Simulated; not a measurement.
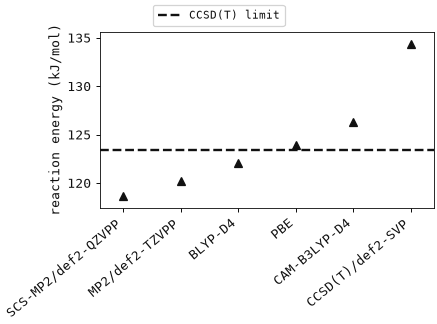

Electronic reaction energy of GeSiH₆O₂ (O[SiH2][GeH2][OH]) + CH₃BF₂O (COB(F)F) → BSiH₃OF₂ (O[SiH2]B(F)F) + CH₆GeO₂ (C[O][GeH2][OH]) (SMILES in brackets) at several levels (functionals in def2-TZVPP unless a basis is named), isolated molecules at PBE0-D4 triple-zeta geometries, minima by their frequencies, no zero-point or thermal terms. The line is frozen-core CCSD(T) at the basis limit (MP2 extrapolated from triple and quadruple zeta, plus CCSD(T) less MP2 in a smaller set). No dispersion term is added to PBE. The distance of SCS-MP2/def2-QZVPP, MP2/def2-TZVPP and CCSD(T)/def2-SVP to the limit includes basis error.

Question: What do zero-point energy and temperature add?

Answer: Zero-point change −3.7 kJ/mol; at 298.15 K and 1 bar the CCSD(T) limit plus thermal terms gives an enthalpy of reaction of 120.3 and a free energy of 119.2 kJ/mol (harmonic PBE0-D4 modes, ideal gas).

Question: Give the values.

Answer:
| level | kJ/mol | less CCSD(T) limit |
| --- | --- | --- |
| SCS-MP2/def2-QZVPP | 118.7 | −4.8 |
| MP2/def2-TZVPP | 120.2 | −3.2 |
| BLYP-D4 | 122.0 | −1.4 |
| PBE | 123.9 | 0.5 |
| CAM-B3LYP-D4 | 126.3 | 2.9 |
| CCSD(T)/def2-SVP | 134.4 | 11.0 |
| CCSD(T) limit | 123.4 | 0.0 |

Known limits of this run: no scalar relativity up to krypton; outer-core shells are correlated without core-valence functions, which makes the correlated values less sure; one conformer of each flexible molecule.
